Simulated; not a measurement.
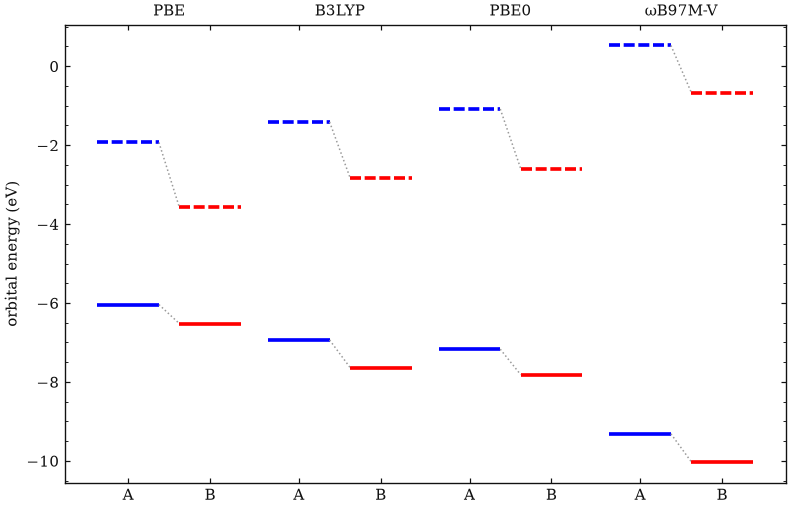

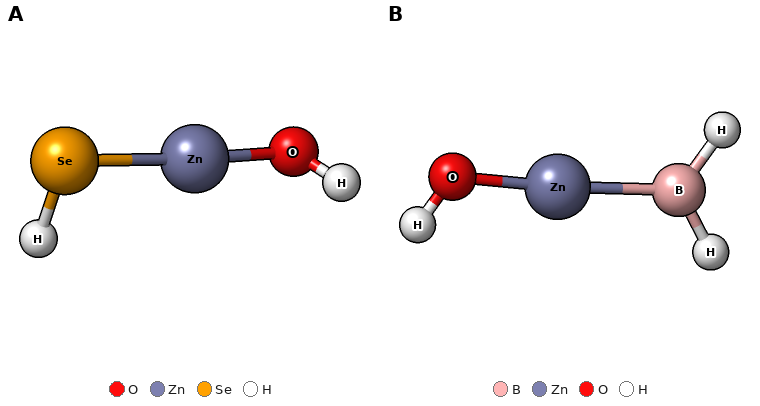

One change: A, ZnH₂SeO (SMILES [OH][Zn][SeH]), becomes B, ZnBH₃O (SMILES [BH2][Zn][OH]). SeH on Zn is replaced by BH₂. HOMO (solid) and LUMO (dashed) computed in def2-TZVPP at PBE0-D4/def2-TZVP geometries, both minima by their frequencies, gas phase. Empty levels above zero depend strongly on the basis.

What does the change do to HOMO and LUMO?

PBE: the HOMO falls by 0.48 eV, the LUMO falls by 1.65 eV, and the separation goes from 4.11 to 2.94 eV. B3LYP: the HOMO falls by 0.70 eV, the LUMO falls by 1.41 eV, and the separation goes from 5.53 to 4.81 eV. PBE0: the HOMO falls by 0.65 eV, the LUMO falls by 1.51 eV, and the separation goes from 6.09 to 5.22 eV. ωB97M-V: the HOMO falls by 0.71 eV, the LUMO falls by 1.20 eV, and the separation goes from 9.84 to 9.36 eV.

Do the functionals agree on the effect?

They agree on the direction for both levels; the HOMO shift lies between −0.71 and −0.48 eV and the LUMO shift between −1.65 and −1.20 eV, while the separations themselves differ by up to 6.4 eV between functionals.
